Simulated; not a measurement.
**Molecular dynamics, with input and output: CH₆AlBS (part 1 of 5)**

- system: CH₆AlBS
- method: RKS PBE-D4/def2-SVP

It belongs to a series of runs on one base structure; here: dynamics from the highest image of the converged band. Figures and captions count atoms from 1; the log counts them from 0 in places.

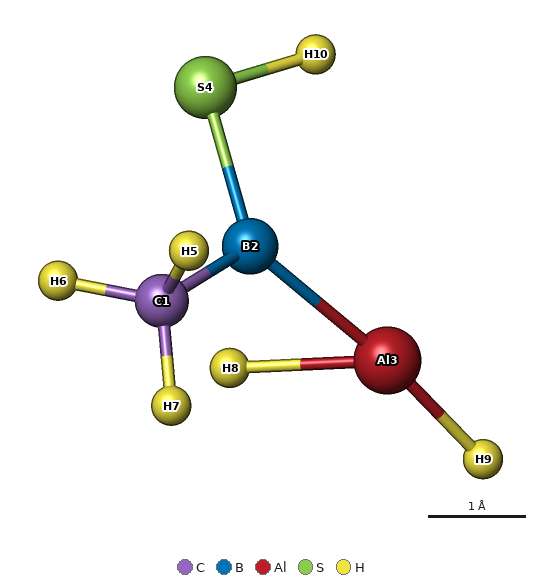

**Figure 1.** The structure as given in the input (ball-and-stick view, seen at a tilt; atoms are numbered from 1 in the order of the input). Sticks mark near contacts. Bond lengths as drawn: Al–B 2.02 Å, Al–H 1.60 to 1.71 Å, B–C 1.59 Å, B–S 1.84 Å, C–H 1.11 Å and H–S 1.36 Å.

Summary:

```csv
quantity,value
outcome,finished
mean temperature over the second half,351 K
trajectory,"200 steps, 100 fs"
ensemble,nve
temperature in the input,300.0 K
time step,0.5 fs
potential energy (last step),−19224.5059 eV
mean-field energy (last step),−19224.2757 eV
largest force (length of the vector) (last step),2.584 eV/Å
hardware,"2 threads of Intel Xeon (Sapphire Rapids), 16 GiB of memory available, shared host"
wall time,3.4 min (CPU time 6.6 min)
peak memory,0.16 GiB
```

So short a trajectory is not equilibrated.

The input:
```yaml
crystal:
  periodic: [false, false, false]
  atoms:
    - { symbol: C, position_ang: [-0.850425, 1.150746, -0.316112] }
    - { symbol: B, position_ang: [0.326178, 0.091155, -0.144425] }
    - { symbol: Al, position_ang: [0.296139, -1.170011, 1.431892] }
    - { symbol: S, position_ang: [1.523739, -0.019134, -1.533714] }
    - { symbol: H, position_ang: [-0.435661, 2.161854, -0.113371] }
    - { symbol: H, position_ang: [-1.248526, 1.166159, -1.353956] }
    - { symbol: H, position_ang: [-1.712874, 1.007342, 0.365948] }
    - { symbol: H, position_ang: [-0.594111, -1.45626, 0.004499] }
    - { symbol: H, position_ang: [0.141612, -2.257499, 2.590169] }
    - { symbol: H, position_ang: [2.553939, -0.674351, -0.930932] }
basis:
  gaussian: { orbitals: def2-SVP }
hamiltonian:
  xc: pbe
  dispersion: d4
md:
  timestep: 0.5
  n_steps: 200
  ensemble: nve
  temperature: 300.0
  initial_velocities: maxwell_boltzmann
  seed: 6498
```

Launched with:
```bash
dft run input.yaml --threads 2 --pin off --max-ram 3072MiB --backend cpu --events-out ev --progress --plain --runs-dir out
```

What the program printed:
```
Engine: dft, x86_64-unknown-linux-gnu
Functional definition: PBE
  parameter kappa = 0.804
  parameter beta = 0.06672455060314922
  exchange = pbe_x(kappa = kappa, mu = beta*pi^2/3)
  correlation = pbe_c(beta = beta)
1058 factors; their error is unknown
mean field evaluation 1: about -19214.2925 eV, gradient 5.8e1 eV
mean field evaluation 2: about -19141.5151 eV, gradient 1.3e2 eV
mean field evaluation 4: about -19223.9078 eV, gradient 1.3e1 eV
mean field evaluation 8: about -19224.4421 eV, gradient 9.2e-2 eV
mean field evaluation 16: about -19224.3936 eV, gradient 6.2e-5 eV
mean field -19224.39361625 eV, -706.4834346353 hartree, gradient 1.4e-5 eV, S^2 0.000000; 0 other end points of the search recorded, 0 dependent functions left out
the calculation of the forces begins
reference -19224.39365438 eV, -706.4834360363 hartree; 23, 23 occupied and 71, 71 virtual orbitals, 1058 factors
md step     0: t =     0.00 fs  T =   300.0 K  F+E_penalty+E_count = -19224.60809350 eV  E_kin = 0.310224 eV  conserved = -19224.29786950 eV  (28 SCF iters)
these checks for a lower state are left out or cut short: starts, cluster_reference, orbital_swaps, neighbouring_geometries, increment
1058 factors; their error is unknown
mean field -19224.38631848 eV, -706.4831664470 hartree, gradient 1.8e-5 eV, S^2 0.000000; 0 other end points of the search recorded, 0 dependent functions left out
the calculation of the forces begins
reference -19224.38635659 eV, -706.4831678477 hartree; 23, 23 occupied and 71, 71 virtual orbitals, 1058 factors
md step     1: t =     0.50 fs  T =   293.0 K  F+E_penalty+E_count = -19224.60063859 eV  E_kin = 0.302950 eV  conserved = -19224.29768817 eV  (28 SCF iters, 3 dispersion substeps)
[... from here on the SCF iterations and repeated set-up lines of each step are left out, up to the last step ...]
md step     2: t =     1.00 fs  T =   273.9 K  F+E_penalty+E_count = -19224.58058515 eV  E_kin = 0.283232 eV  conserved = -19224.29735307 eV  (28 SCF iters, 3 dispersion substeps)
md step     3: t =     1.50 fs  T =   247.6 K  F+E_penalty+E_count = -19224.55299112 eV  E_kin = 0.256023 eV  conserved = -19224.29696809 eV  (29 SCF iters, 3 dispersion substeps)
md step     4: t =     2.00 fs  T =   219.7 K  F+E_penalty+E_count = -19224.52381791 eV  E_kin = 0.227197 eV  conserved = -19224.29662077 eV  (28 SCF iters, 3 dispersion substeps)
md step     5: t =     2.50 fs  T =   195.5 K  F+E_penalty+E_count = -19224.49851801 eV  E_kin = 0.202145 eV  conserved = -19224.29637281 eV  (28 SCF iters, 3 dispersion substeps)
md step     6: t =     3.00 fs  T =   178.7 K  F+E_penalty+E_count = -19224.48101556 eV  E_kin = 0.184756 eV  conserved = -19224.29626004 eV  (29 SCF iters, 3 dispersion substeps)
md step     7: t =     3.50 fs  T =   171.0 K  F+E_penalty+E_count = -19224.47310111 eV  E_kin = 0.176805 eV  conserved = -19224.29629594 eV  (28 SCF iters, 3 dispersion substeps)
md step     8: t =     4.00 fs  T =   171.9 K  F+E_penalty+E_count = -19224.47420351 eV  E_kin = 0.177730 eV  conserved = -19224.29647316 eV  (28 SCF iters, 3 dispersion substeps)
md step     9: t =     4.50 fs  T =   178.7 K  F+E_penalty+E_count = -19224.48152112 eV  E_kin = 0.184760 eV  conserved = -19224.29676150 eV  (30 SCF iters, 3 dispersion substeps)
md step    10: t =     5.00 fs  T =   187.1 K  F+E_penalty+E_count = -19224.49053754 eV  E_kin = 0.193433 eV  conserved = -19224.29710428 eV  (30 SCF iters, 3 dispersion substeps)
md step    11: t =     5.50 fs  T =   192.0 K  F+E_penalty+E_count = -19224.49596496 eV  E_kin = 0.198549 eV  conserved = -19224.29741638 eV  (30 SCF iters, 3 dispersion substeps)
md step    12: t =     6.00 fs  T =   189.1 K  F+E_penalty+E_count = -19224.49310978 eV  E_kin = 0.195514 eV  conserved = -19224.29759618 eV  (30 SCF iters, 3 dispersion substeps)
md step    13: t =     6.50 fs  T =   175.9 K  F+E_penalty+E_count = -19224.47947315 eV  E_kin = 0.181923 eV  conserved = -19224.29755018 eV  (30 SCF iters, 3 dispersion substeps)
md step    14: t =     7.00 fs  T =   153.7 K  F+E_penalty+E_count = -19224.45613827 eV  E_kin = 0.158896 eV  conserved = -19224.29724262 eV  (30 SCF iters, 3 dispersion substeps)
md step    15: t =     7.50 fs  T =   127.1 K  F+E_penalty+E_count = -19224.42821220 eV  E_kin = 0.131469 eV  conserved = -19224.29674304 eV  (30 SCF iters, 3 dispersion substeps)
md step    16: t =     8.00 fs  T =   103.9 K  F+E_penalty+E_count = -19224.40364665 eV  E_kin = 0.107414 eV  conserved = -19224.29623284 eV  (30 SCF iters, 3 dispersion substeps)
md step    17: t =     8.50 fs  T =    91.4 K  F+E_penalty+E_count = -19224.39041054 eV  E_kin = 0.094475 eV  conserved = -19224.29593586 eV  (30 SCF iters, 3 dispersion substeps)
md step    18: t =     9.00 fs  T =    93.9 K  F+E_penalty+E_count = -19224.39309839 eV  E_kin = 0.097104 eV  conserved = -19224.29599452 eV  (30 SCF iters, 3 dispersion substeps)
md step    19: t =     9.50 fs  T =   110.7 K  F+E_penalty+E_count = -19224.41080092 eV  E_kin = 0.114421 eV  conserved = -19224.29637960 eV  (29 SCF iters, 3 dispersion substeps)
md step    20: t =    10.00 fs  T =   136.0 K  F+E_penalty+E_count = -19224.43754292 eV  E_kin = 0.140633 eV  conserved = -19224.29690989 eV  (30 SCF iters, 3 dispersion substeps)
md step    21: t =    10.50 fs  T =   162.1 K  F+E_penalty+E_count = -19224.46499808 eV  E_kin = 0.167633 eV  conserved = -19224.29736554 eV  (30 SCF iters, 3 dispersion substeps)
md step    22: t =    11.00 fs  T =   182.0 K  F+E_penalty+E_count = -19224.48584551 eV  E_kin = 0.188246 eV  conserved = -19224.29759930 eV  (30 SCF iters, 3 dispersion substeps)
md step    23: t =    11.50 fs  T =   192.0 K  F+E_penalty+E_count = -19224.49610392 eV  E_kin = 0.198526 eV  conserved = -19224.29757816 eV  (28 SCF iters, 3 dispersion substeps)
md step    24: t =    12.00 fs  T =   191.9 K  F+E_penalty+E_count = -19224.49576147 eV  E_kin = 0.198405 eV  conserved = -19224.29735679 eV  (29 SCF iters, 3 dispersion substeps)
md step    25: t =    12.50 fs  T =   184.7 K  F+E_penalty+E_count = -19224.48801997 eV  E_kin = 0.190991 eV  conserved = -19224.29702882 eV  (29 SCF iters, 3 dispersion substeps)
md step    26: t =    13.00 fs  T =   175.2 K  F+E_penalty+E_count = -19224.47787441 eV  E_kin = 0.181187 eV  conserved = -19224.29668727 eV  (29 SCF iters, 3 dispersion substeps)
md step    27: t =    13.50 fs  T =   168.5 K  F+E_penalty+E_count = -19224.47064312 eV  E_kin = 0.174238 eV  conserved = -19224.29640499 eV  (29 SCF iters, 3 dispersion substeps)
md step    28: t =    14.00 fs  T =   168.8 K  F+E_penalty+E_count = -19224.47077657 eV  E_kin = 0.174546 eV  conserved = -19224.29623078 eV  (29 SCF iters, 3 dispersion substeps)
md step    29: t =    14.50 fs  T =   178.8 K  F+E_penalty+E_count = -19224.48103958 eV  E_kin = 0.184848 eV  conserved = -19224.29619176 eV  (28 SCF iters, 3 dispersion substeps)
md step    30: t =    15.00 fs  T =   199.0 K  F+E_penalty+E_count = -19224.50205450 eV  E_kin = 0.205758 eV  conserved = -19224.29629630 eV  (28 SCF iters, 3 dispersion substeps)
md step    31: t =    15.50 fs  T =   227.9 K  F+E_penalty+E_count = -19224.53217664 eV  E_kin = 0.235645 eV  conserved = -19224.29653133 eV  (27 SCF iters, 3 dispersion substeps)
md step    32: t =    16.00 fs  T =   261.9 K  F+E_penalty+E_count = -19224.56772050 eV  E_kin = 0.270860 eV  conserved = -19224.29686093 eV  (28 SCF iters, 3 dispersion substeps)
md step    33: t =    16.50 fs  T =   296.3 K  F+E_penalty+E_count = -19224.60357917 eV  E_kin = 0.306359 eV  conserved = -19224.29722043 eV  (28 SCF iters, 3 dispersion substeps)
md step    34: t =    17.00 fs  T =   325.7 K  F+E_penalty+E_count = -19224.63428932 eV  E_kin = 0.336771 eV  conserved = -19224.29751867 eV  (28 SCF iters, 3 dispersion substeps)
md step    35: t =    17.50 fs  T =   346.0 K  F+E_penalty+E_count = -19224.65548486 eV  E_kin = 0.357831 eV  conserved = -19224.29765408 eV  (27 SCF iters, 3 dispersion substeps)
md step    36: t =    18.00 fs  T =   355.8 K  F+E_penalty+E_count = -19224.66545930 eV  E_kin = 0.367907 eV  conserved = -19224.29755263 eV  (28 SCF iters, 3 dispersion substeps)
md step    37: t =    18.50 fs  T =   356.9 K  F+E_penalty+E_count = -19224.66624116 eV  E_kin = 0.369023 eV  conserved = -19224.29721847 eV  (28 SCF iters, 3 dispersion substeps)
md step    38: t =    19.00 fs  T =   354.6 K  F+E_penalty+E_count = -19224.66340991 eV  E_kin = 0.366635 eV  conserved = -19224.29677446 eV  (28 SCF iters, 3 dispersion substeps)
md step    39: t =    19.50 fs  T =   355.6 K  F+E_penalty+E_count = -19224.66414675 eV  E_kin = 0.367712 eV  conserved = -19224.29643473 eV  (28 SCF iters, 3 dispersion substeps)
md step    40: t =    20.00 fs  T =   365.1 K  F+E_penalty+E_count = -19224.67397202 eV  E_kin = 0.377571 eV  conserved = -19224.29640075 eV  (29 SCF iters, 3 dispersion substeps)
md step    41: t =    20.50 fs  T =   383.9 K  F+E_penalty+E_count = -19224.69373312 eV  E_kin = 0.396998 eV  conserved = -19224.29673534 eV  (28 SCF iters, 3 dispersion substeps)
md step    42: t =    21.00 fs  T =   407.5 K  F+E_penalty+E_count = -19224.71867398 eV  E_kin = 0.421360 eV  conserved = -19224.29731420 eV  (28 SCF iters, 3 dispersion substeps)
md step    43: t =    21.50 fs  T =   427.8 K  F+E_penalty+E_count = -19224.74028925 eV  E_kin = 0.442391 eV  conserved = -19224.29789831 eV  (29 SCF iters, 3 dispersion substeps)
md step    44: t =    22.00 fs  T =   436.8 K  F+E_penalty+E_count = -19224.74997955 eV  E_kin = 0.451717 eV  conserved = -19224.29826217 eV  (30 SCF iters, 3 dispersion substeps)
md step    45: t =    22.50 fs  T =   429.6 K  F+E_penalty+E_count = -19224.74257222 eV  E_kin = 0.444287 eV  conserved = -19224.29828512 eV  (30 SCF iters, 3 dispersion substeps)
md step    46: t =    23.00 fs  T =   406.3 K  F+E_penalty+E_count = -19224.71814825 eV  E_kin = 0.420181 eV  conserved = -19224.29796756 eV  (30 SCF iters, 3 dispersion substeps)
md step    47: t =    23.50 fs  T =   371.9 K  F+E_penalty+E_count = -19224.68198291 eV  E_kin = 0.384581 eV  conserved = -19224.29740164 eV  (30 SCF iters, 3 dispersion substeps)
md step    48: t =    24.00 fs  T =   335.0 K  F+E_penalty+E_count = -19224.64310948 eV  E_kin = 0.346367 eV  conserved = -19224.29674248 eV  (30 SCF iters, 3 dispersion substeps)
md step    49: t =    24.50 fs  T =   305.3 K  F+E_penalty+E_count = -19224.61190723 eV  E_kin = 0.315736 eV  conserved = -19224.29617152 eV  (31 SCF iters, 3 dispersion substeps)
md step    50: t =    25.00 fs  T =   291.5 K  F+E_penalty+E_count = -19224.59725250 eV  E_kin = 0.301404 eV  conserved = -19224.29584844 eV  (31 SCF iters, 3 dispersion substeps)
md step    51: t =    25.50 fs  T =   298.0 K  F+E_penalty+E_count = -19224.60403690 eV  E_kin = 0.308180 eV  conserved = -19224.29585647 eV  (31 SCF iters, 3 dispersion substeps)
md step    52: t =    26.00 fs  T =   324.7 K  F+E_penalty+E_count = -19224.63192049 eV  E_kin = 0.335746 eV  conserved = -19224.29617498 eV  (31 SCF iters, 3 dispersion substeps)
md step    53: t =    26.50 fs  T =   366.5 K  F+E_penalty+E_count = -19224.67572272 eV  E_kin = 0.379023 eV  conserved = -19224.29670009 eV  (31 SCF iters, 3 dispersion substeps)
md step    54: t =    27.00 fs  T =   415.6 K  F+E_penalty+E_count = -19224.72706892 eV  E_kin = 0.429772 eV  conserved = -19224.29729668 eV  (31 SCF iters, 3 dispersion substeps)
md step    55: t =    27.50 fs  T =   462.9 K  F+E_penalty+E_count = -19224.77647207 eV  E_kin = 0.478630 eV  conserved = -19224.29784167 eV  (31 SCF iters, 3 dispersion substeps)
md step    56: t =    28.00 fs  T =   500.0 K  F+E_penalty+E_count = -19224.81523202 eV  E_kin = 0.516994 eV  conserved = -19224.29823785 eV  (30 SCF iters, 3 dispersion substeps)
md step    57: t =    28.50 fs  T =   520.8 K  F+E_penalty+E_count = -19224.83698372 eV  E_kin = 0.538577 eV  conserved = -19224.29840709 eV  (31 SCF iters, 3 dispersion substeps)
md step    58: t =    29.00 fs  T =   522.9 K  F+E_penalty+E_count = -19224.83898916 eV  E_kin = 0.540698 eV  conserved = -19224.29829161 eV  (30 SCF iters, 3 dispersion substeps)
md step    59: t =    29.50 fs  T =   507.9 K  F+E_penalty+E_count = -19224.82309232 eV  E_kin = 0.525208 eV  conserved = -19224.29788465 eV  (30 SCF iters, 3 dispersion substeps)
md step    60: t =    30.00 fs  T =   482.1 K  F+E_penalty+E_count = -19224.79578291 eV  E_kin = 0.498513 eV  conserved = -19224.29726994 eV  (29 SCF iters, 3 dispersion substeps)
md step    61: t =    30.50 fs  T =   454.6 K  F+E_penalty+E_count = -19224.76676025 eV  E_kin = 0.470127 eV  conserved = -19224.29663337 eV  (30 SCF iters, 3 dispersion substeps)
md step    62: t =    31.00 fs  T =   434.9 K  F+E_penalty+E_count = -19224.74596976 eV  E_kin = 0.449766 eV  conserved = -19224.29620415 eV  (30 SCF iters, 3 dispersion substeps)
md step    63: t =    31.50 fs  T =   429.3 K  F+E_penalty+E_count = -19224.74006342 eV  E_kin = 0.443926 eV  conserved = -19224.29613786 eV  (31 SCF iters, 3 dispersion substeps)
md step    64: t =    32.00 fs  T =   438.7 K  F+E_penalty+E_count = -19224.75002840 eV  E_kin = 0.453608 eV  conserved = -19224.29642024 eV  (31 SCF iters, 3 dispersion substeps)
md step    65: t =    32.50 fs  T =   458.9 K  F+E_penalty+E_count = -19224.77139797 eV  E_kin = 0.474519 eV  conserved = -19224.29687859 eV  (31 SCF iters, 3 dispersion substeps)
md step    66: t =    33.00 fs  T =   483.1 K  F+E_penalty+E_count = -19224.79688197 eV  E_kin = 0.499591 eV  conserved = -19224.29729118 eV  (31 SCF iters, 3 dispersion substeps)
md step    67: t =    33.50 fs  T =   505.1 K  F+E_penalty+E_count = -19224.81978100 eV  E_kin = 0.522276 eV  conserved = -19224.29750523 eV  (31 SCF iters, 3 dispersion substeps)
md step    68: t =    34.00 fs  T =   521.2 K  F+E_penalty+E_count = -19224.83641606 eV  E_kin = 0.538932 eV  conserved = -19224.29748412 eV  (31 SCF iters, 3 dispersion substeps)
md step    69: t =    34.50 fs  T =   531.4 K  F+E_penalty+E_count = -19224.84680606 eV  E_kin = 0.549520 eV  conserved = -19224.29728609 eV  (31 SCF iters, 3 dispersion substeps)
md step    70: t =    35.00 fs  T =   538.5 K  F+E_penalty+E_count = -19224.85384906 eV  E_kin = 0.556836 eV  conserved = -19224.29701346 eV  (31 SCF iters, 3 dispersion substeps)
md step    71: t =    35.50 fs  T =   546.3 K  F+E_penalty+E_count = -19224.86172879 eV  E_kin = 0.564960 eV  conserved = -19224.29676912 eV  (30 SCF iters, 3 dispersion substeps)
md step    72: t =    36.00 fs  T =   558.6 K  F+E_penalty+E_count = -19224.87425197 eV  E_kin = 0.577621 eV  conserved = -19224.29663098 eV  (30 SCF iters, 3 dispersion substeps)
md step    73: t =    36.50 fs  T =   577.3 K  F+E_penalty+E_count = -19224.89358539 eV  E_kin = 0.596942 eV  conserved = -19224.29664361 eV  (30 SCF iters, 3 dispersion substeps)
md step    74: t =    37.00 fs  T =   602.2 K  F+E_penalty+E_count = -19224.91955416 eV  E_kin = 0.622736 eV  conserved = -19224.29681854 eV  (30 SCF iters, 3 dispersion substeps)
md step    75: t =    37.50 fs  T =   630.8 K  F+E_penalty+E_count = -19224.94947392 eV  E_kin = 0.652338 eV  conserved = -19224.29713565 eV  (30 SCF iters, 3 dispersion substeps)
md step    76: t =    38.00 fs  T =   658.5 K  F+E_penalty+E_count = -19224.97848540 eV  E_kin = 0.680942 eV  conserved = -19224.29754357 eV  (30 SCF iters, 3 dispersion substeps)
md step    77: t =    38.50 fs  T =   679.3 K  F+E_penalty+E_count = -19225.00039067 eV  E_kin = 0.702431 eV  conserved = -19224.29795966 eV  (31 SCF iters, 3 dispersion substeps)
md step    78: t =    39.00 fs  T =   687.3 K  F+E_penalty+E_count = -19225.00895382 eV  E_kin = 0.710677 eV  conserved = -19224.29827731 eV  (31 SCF iters, 3 dispersion substeps)
md step    79: t =    39.50 fs  T =   678.0 K  F+E_penalty+E_count = -19224.99954161 eV  E_kin = 0.701156 eV  conserved = -19224.29838516 eV  (30 SCF iters, 3 dispersion substeps)
md step    80: t =    40.00 fs  T =   650.5 K  F+E_penalty+E_count = -19224.97083353 eV  E_kin = 0.672632 eV  conserved = -19224.29820168 eV  (31 SCF iters, 3 dispersion substeps)
md step    81: t =    40.50 fs  T =   607.6 K  F+E_penalty+E_count = -19224.92606272 eV  E_kin = 0.628342 eV  conserved = -19224.29772086 eV  (31 SCF iters, 3 dispersion substeps)
md step    82: t =    41.00 fs  T =   557.0 K  F+E_penalty+E_count = -19224.87306773 eV  E_kin = 0.576023 eV  conserved = -19224.29704463 eV  (30 SCF iters, 3 dispersion substeps)
md step    83: t =    41.50 fs  T =   508.9 K  F+E_penalty+E_count = -19224.82266349 eV  E_kin = 0.526291 eV  conserved = -19224.29637249 eV  (29 SCF iters, 3 dispersion substeps)
md step    84: t =    42.00 fs  T =   473.4 K  F+E_penalty+E_count = -19224.78551943 eV  E_kin = 0.489582 eV  conserved = -19224.29593704 eV  (29 SCF iters, 3 dispersion substeps)
md step    85: t =    42.50 fs  T =   457.1 K  F+E_penalty+E_count = -19224.76856280 eV  E_kin = 0.472660 eV  conserved = -19224.29590303 eV  (30 SCF iters, 3 dispersion substeps)
md step    86: t =    43.00 fs  T =   460.5 K  F+E_penalty+E_count = -19224.77244363 eV  E_kin = 0.476163 eV  conserved = -19224.29628056 eV  (30 SCF iters, 3 dispersion substeps)
md step    87: t =    43.50 fs  T =   478.1 K  F+E_penalty+E_count = -19224.79134859 eV  E_kin = 0.494436 eV  conserved = -19224.29691258 eV  (29 SCF iters, 3 dispersion substeps)
md step    88: t =    44.00 fs  T =   500.7 K  F+E_penalty+E_count = -19224.81534996 eV  E_kin = 0.517796 eV  conserved = -19224.29755442 eV  (30 SCF iters, 3 dispersion substeps)
md step    89: t =    44.50 fs  T =   518.5 K  F+E_penalty+E_count = -19224.83413656 eV  E_kin = 0.536145 eV  conserved = -19224.29799164 eV  (30 SCF iters, 3 dispersion substeps)
md step    90: t =    45.00 fs  T =   524.4 K  F+E_penalty+E_count = -19224.84037332 eV  E_kin = 0.542252 eV  conserved = -19224.29812103 eV  (30 SCF iters, 3 dispersion substeps)
md step    91: t =    45.50 fs  T =   515.9 K  F+E_penalty+E_count = -19224.83143767 eV  E_kin = 0.533480 eV  conserved = -19224.29795804 eV  (29 SCF iters, 3 dispersion substeps)
md step    92: t =    46.00 fs  T =   494.9 K  F+E_penalty+E_count = -19224.80933501 eV  E_kin = 0.511741 eV  conserved = -19224.29759390 eV  (29 SCF iters, 3 dispersion substeps)
md step    93: t =    46.50 fs  T =   466.3 K  F+E_penalty+E_count = -19224.77937726 eV  E_kin = 0.482234 eV  conserved = -19224.29714367 eV  (29 SCF iters, 3 dispersion substeps)
md step    94: t =    47.00 fs  T =   436.8 K  F+E_penalty+E_count = -19224.74840422 eV  E_kin = 0.451694 eV  conserved = -19224.29671051 eV  (31 SCF iters, 3 dispersion substeps)
md step    95: t =    47.50 fs  T =   412.7 K  F+E_penalty+E_count = -19224.72311821 eV  E_kin = 0.426747 eV  conserved = -19224.29637169 eV  (31 SCF iters, 3 dispersion substeps)
md step    96: t =    48.00 fs  T =   399.0 K  F+E_penalty+E_count = -19224.70879885 eV  E_kin = 0.412623 eV  conserved = -19224.29617559 eV  (31 SCF iters, 3 dispersion substeps)
md step    97: t =    48.50 fs  T =   398.7 K  F+E_penalty+E_count = -19224.70847234 eV  E_kin = 0.412327 eV  conserved = -19224.29614511 eV  (30 SCF iters, 3 dispersion substeps)
md step    98: t =    49.00 fs  T =   412.2 K  F+E_penalty+E_count = -19224.72252004 eV  E_kin = 0.426240 eV  conserved = -19224.29628015 eV  (30 SCF iters, 3 dispersion substeps)
md step    99: t =    49.50 fs  T =   437.2 K  F+E_penalty+E_count = -19224.74869343 eV  E_kin = 0.452134 eV  conserved = -19224.29655928 eV  (30 SCF iters, 3 dispersion substeps)
```
